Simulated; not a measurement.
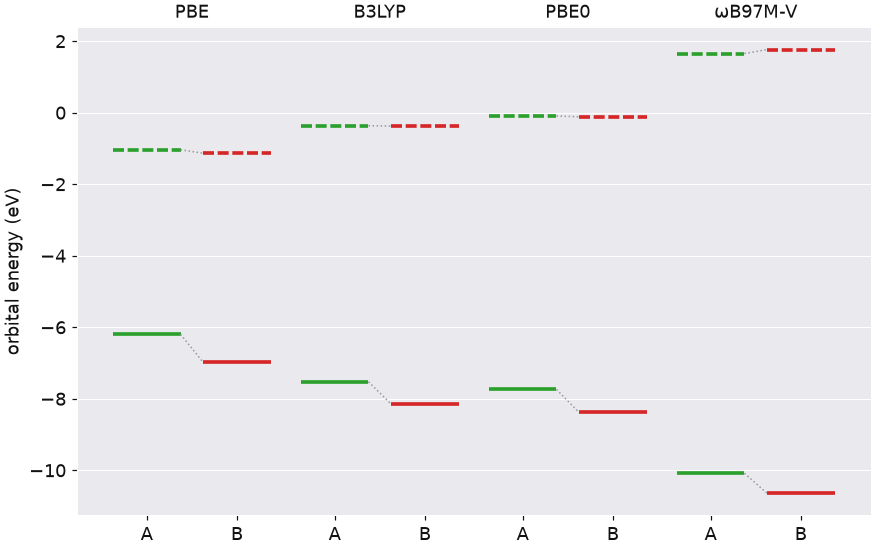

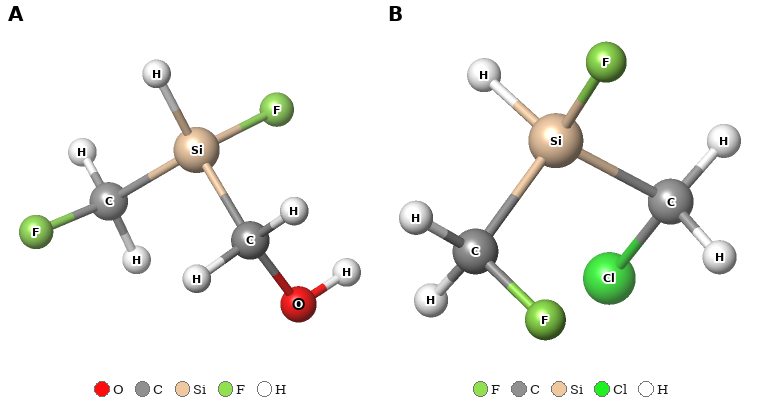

One change: A, C₂H₆F₂OSi (SMILES OC[Si@@H](F)CF), becomes B, C₂H₅ClF₂Si (SMILES FC[Si@@H](F)CCl). OH on C is replaced by Cl. HOMO (solid) and LUMO (dashed) computed in def2-TZVPP at PBE0-D4/def2-TZVP geometries, both minima by their frequencies, gas phase. Empty levels above zero depend strongly on the basis.

### What does the change do to HOMO and LUMO?

PBE: the HOMO falls by 0.78 eV, the LUMO falls by 0.10 eV, and the separation goes from 5.16 to 5.85 eV. B3LYP: the HOMO falls by 0.62 eV, the LUMO hardly moves, and the separation goes from 7.16 to 7.77 eV. PBE0: the HOMO falls by 0.64 eV, the LUMO falls by 0.02 eV, and the separation goes from 7.65 to 8.27 eV. ωB97M-V: the HOMO falls by 0.56 eV, the LUMO rises by 0.11 eV, and the separation goes from 11.74 to 12.40 eV.

### Do the functionals agree on the effect?

Not on every direction; the HOMO shift lies between −0.78 and −0.56 eV and the LUMO shift between −0.10 and 0.11 eV, while the separations themselves differ by up to 6.6 eV between functionals.

Known limits of this run: one conformer of each flexible molecule.
